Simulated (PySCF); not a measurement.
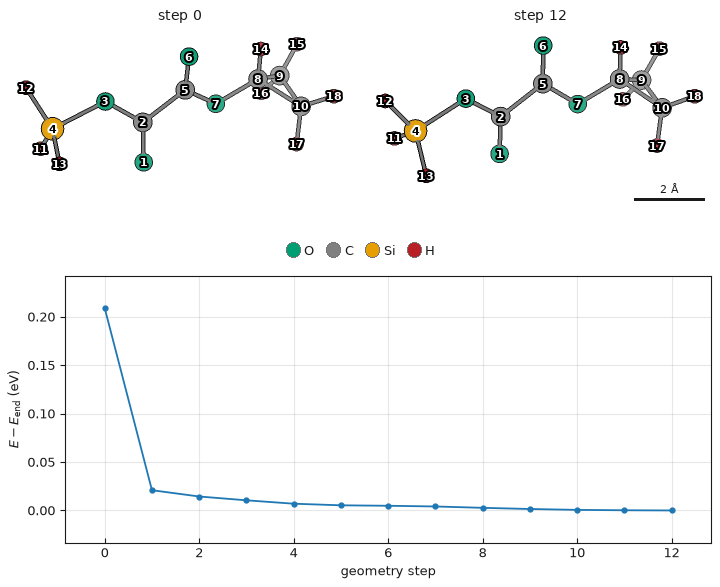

First and last geometry of a relaxation of C₅H₈O₄Si, with the history of the run. A ball-and-stick model, seen at a tilt.

The start comes from GFN2-xTB. Its atoms were then displaced at random by about 0.01 Å.

Theory: PySCF, PBE0-D3(BJ)/def2-SVP geometry optimisation, gas phase. 

Q: Read the history and describe the run.

A: It converged. The largest move after the best rigid fit is that of H12, 0.68 Å. By element the largest moves are H 0.68 Å, O 0.56 Å, C 0.26 Å, Si 0.14 Å. Near-neighbour distances that change, for instance: Si4–H11 1.453 → 1.486 Å, Si4–H12 1.451 → 1.484 Å, C2–O3 1.291 → 1.323 Å, C5–O7 1.303 → 1.325 Å. Bond angles that change, for instance: O3–Si4–H12 97.1° → 103.2°, H12–Si4–H13 117.2° → 111.2°, C2–O3–Si4 123.9° → 118.1°. Among other motions, torsion angles change about C2–C5 by about 30°. The energy falls by 0.209 eV in 12 geometry steps.

```csv
step,"E − E(0), eV"
0,0.0000
1,-0.1880
2,-0.1945
3,-0.1984
4,-0.2019
5,-0.2036
6,-0.2041
7,-0.2048
8,-0.2062
9,-0.2074
10,-0.2083
11,-0.2087
12,-0.2089
```

The PBE0-D3(BJ)/def2-SVP geometry optimisation behind this (18 atoms in its input) took 3.9 min of wall time on one thread of Arm Neoverse V2, with a peak memory of 0.81 GiB. The host was shared with other jobs.
